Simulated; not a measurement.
# Layer-resolved density of states of B/Be(0001)

The density of states of B/Be(0001), projected onto the atoms of each layer (PBEsol, 8 × 8 k-points in the plane). Symbols along the top name the layers, the dashed line is the Fermi level. The brightest or darkest 1 % of values share one colour.

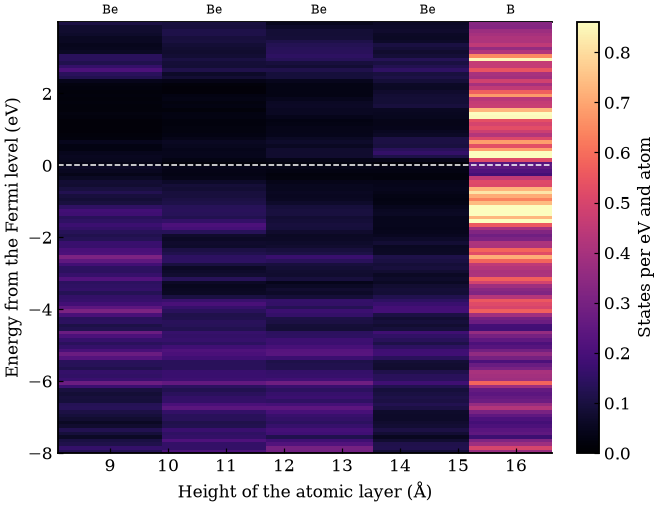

Within 1 eV of the Fermi level the B layer at 15.9 Å has the most states, 0.56 per eV and atom, and the Be layers at 10.8 and 12.6 Å the fewest, 0.05. There is one B atom to 9.1 Å² of surface. B sits on the upper face alone, in fcc hollows; whether it would rather sit elsewhere isn't told here. The lower face is bare.

Unless a measurement is named, the values are calculated.

Measured cost: 3.6 min on 4 threads of Arm Neoverse V1, shared host (relaxation of atoms and DOS, PBEsol, Be8B, 18 atoms, k-mesh 8×8×1, cutoff 420 eV).
